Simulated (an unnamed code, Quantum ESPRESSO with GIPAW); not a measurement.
# Reading the 11B spectrum of a model aluminoborate glass

The model is an aluminoborate glass of 39 atoms, Al4B8Li6O21, relaxed by DFT. Its 11B parameters were calculated by GIPAW (PBE, shifts against BF3·OEt2), field gradients by PAW.

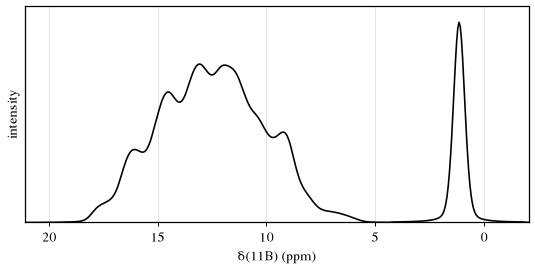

Simulated spectrum: 11B fast MAS, 16.4 T (224.1 MHz), central transition to second order, lines broadened by 0.6 ppm; rigid lattice, with dipolar and J couplings and satellite transitions left out. Well-separated maxima, weaker and overlapping ones left out (ppm: height): 14.5: 0.65, 13.1: 0.79, 1.1: 1.00.

```
line  δ_iso (ppm)  span on the shift scale (ppm)  |C_Q| (MHz)   η_Q
   1         18.2                           63.0         2.32  0.56
   2         17.8                           11.3         2.75  0.09
   3         16.2                           13.4         2.50  0.14
   4         15.5                           42.4         2.42  0.37
   5         15.2                           43.1         2.61  0.38
   6         14.6                           10.2         2.68  0.09
   7         12.7                           35.9         2.29  0.34
   8          1.2                            7.7         0.40  0.64
```

Which structural unit stands behind each line?

In the model: B[3]: lines 1, 2, 3, 4, 5, 6, 7; B[4]: line 8. The classes stand apart in shift or in quadrupolar coupling.

```
atom  surroundings                                                  further  mean bond (Å)  bridge angle (°)  δ_iso (ppm)
 B10          B[3]                                           next 1 Al, 1 B          1.391               126         18.2
  B7          B[3]                                           next 2 Al, 1 B          1.377               126         17.8
 B12          B[3]                                                next 3 Al          1.384               139         16.2
  B9          B[3]                                                 next 2 B          1.381               141         15.5
  B6          B[3]                                           next 2 Al, 1 B          1.389               139         15.2
 B11          B[3]                                           next 1 Al, 2 B          1.380               131         14.6
  B8          B[3]                                           next 1 Al, 2 B          1.384               140         12.7
  B5          B[4]  next 3 Al, 1 B (an anion bridges three) (a shared edge)          1.485               113          1.2
```

Higher coordination shields B: the mean shift drops by 15 ppm for each further neighbour, judged on single atoms in some classes. Planar BO3 has the far larger coupling (P_Q 2.6 against 0.4 MHz), which broadens its line and pulls it towards the narrow BO4 line, the more so the weaker the magnet. The shares of structural units belong to this one small cell, cooled at 100 K/ps, and are not those of a real glass; strain and the lack of motion tend to raise C_Q of tetrahedral and modifier sites. The k mesh (2×2×2, shifted) is coarse and was not converged for this cell. The reference line of 11B has a scatter of 0.19 ppm.

Measured cost of this study's runs, whether or not they are used above (PBE, Li6Al4B8O21, 39 atoms, k-mesh 2×2×2), on shared hosts:

| program | run | cutoff | hardware | wall time |
| --- | --- | --- | --- | --- |
| unnamed code | SCF and fields at the nuclei | 420 eV | 4 threads of Arm Neoverse V1 | 17 s |

Each time is that of one step. Some steps read the files of earlier runs, which need not all be listed here.

[Logs are printed without paths, hosts, clocks, repeated set-up lines and the standing remarks that a program may print on its own settings, such as how far it seeks lower states.]

[Hosts, paths, dates, database ids (printed as entryN), source tags and the programs' standing remarks are cut or masked in the printed files.]

[Where a shifted k mesh is named, it is that of the shielding runs; field gradients and relaxations by the unnamed code can have run on the unshifted mesh.]

[This study's Quantum ESPRESSO runs used a patched development version (8.0dev).]
